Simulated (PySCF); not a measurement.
Atomic calculation for Br²⁺

Br²⁺, configuration 1s2 2s2 2p6 3s2 3p6 3d10 4s1 4p3 5s1, multiplicity 6. Computed at this level: unrestricted HF, def2-TZVPPD, non-relativistic, point nucleus (PySCF).

**Input file**
```python
from pyscf import gto, scf, dft, mp, cc
import basis_set_exchange as bse
mol = gto.M(atom="Br 0 0 0", charge=2, spin=5, symmetry="D2h",
            basis=gto.basis.parse(bse.get_basis("def2-TZVPPD", elements=["Br"], fmt="nwchem")))
mf = scf.UHF(mol)
mf.irrep_nelec = {'Ag': (7, 5), 'B1g': (1, 1), 'B2g': (1, 1), 'B3g': (1, 1), 'B1u': (3, 2), 'B2u': (3, 2), 'B3u': (3, 2)}
mf.kernel()
```

The script is an equivalent of what the driver set up; the driver started from orbitals of its own, so the log can be shorter than this script's would be, and it computed the properties (radii, ⟨L²⟩, response) afterwards. It held the occupations shell by shell, which the script's counts by irreducible representation don't always enforce.

**The program's output (extracts)**
```
damping factor = 0
level_shift factor = 0
DIIS = <class 'pyscf.scf.diis.CDIIS'>
diis_start_cycle = 1
diis_space = 10
diis_damp = 0
SCF conv_tol = 1e-09
SCF conv_tol_grad = None
number electrons alpha = 19  beta = 14
cycle= 1 E= -2570.33086929254  delta_E= -2.65e-10  |g|= 6.17e-06  |ddm|= 0.000125
converged SCF energy = -2570.33086929254  <S^2> = 8.7510191  2S+1 = 6.0003397
```

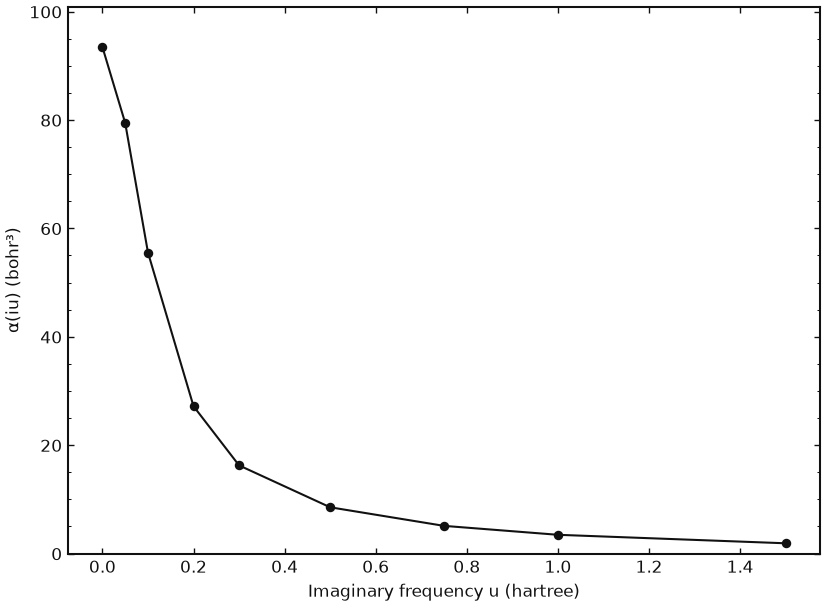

Figure 1. Dipole polarisability at imaginary frequency of Br²⁺ ([Ar] 3d¹⁰ 4s 4p³ 5s). Coupled response at the HF level; PySCF, def2-TZVPPD, non-relativistic, unrestricted single determinants, no spin-orbit coupling. The static dipole polarisability is 93.5 bohr³; α(iu) falls to half of it near u = 0.12 hartree. The Casimir–Polder integral gives C₆ = 835 hartree bohr⁶ for two such species.

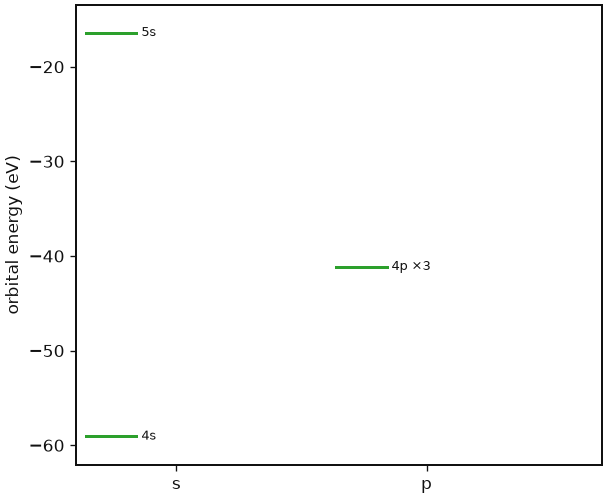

Figure 2. Orbital energies of the mean field, from the top down to −59.1 eV, by angular momentum, α spin at the left of each column and β at the right; ×n counts the orbitals under one label. Empty levels that the record names by l alone aren't drawn. The highest filled orbital is 5s α at −16.4 eV, the lowest empty one s β at −33.5 eV.

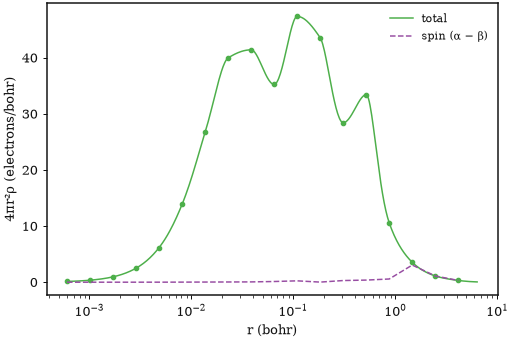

Figure 3. Spherically averaged radial density 4πr²ρ of the mean field and its spin part; markers are the stored points, which are sparse, and the line is a monotone interpolation between them. The largest stored value is 47.4 electrons/bohr at r = 0.11 bohr. Root-mean-square radii of the shells: 3s 0.599, 3p 0.611, 3d 0.644, 4s 1.68, 4p 1.90, 5s 4.22 bohr.

**Summary**

- outcome: converged
- total energy: −2570.3309 hartree
- kinetic energy: 2570.2905 hartree
- −E/T (1 by the virial theorem at the basis-set limit): 1.0000
- ⟨S²⟩: 8.751
- static polarisability: 93.5 bohr³
- C₆ of the like pair: 835 hartree bohr⁶
- SCF iterations: 1
- hardware: 1 CPU thread, shared host
- CPU time: 1.2 s (integrals apart)

**Notes**

This is not the ground configuration of the species.
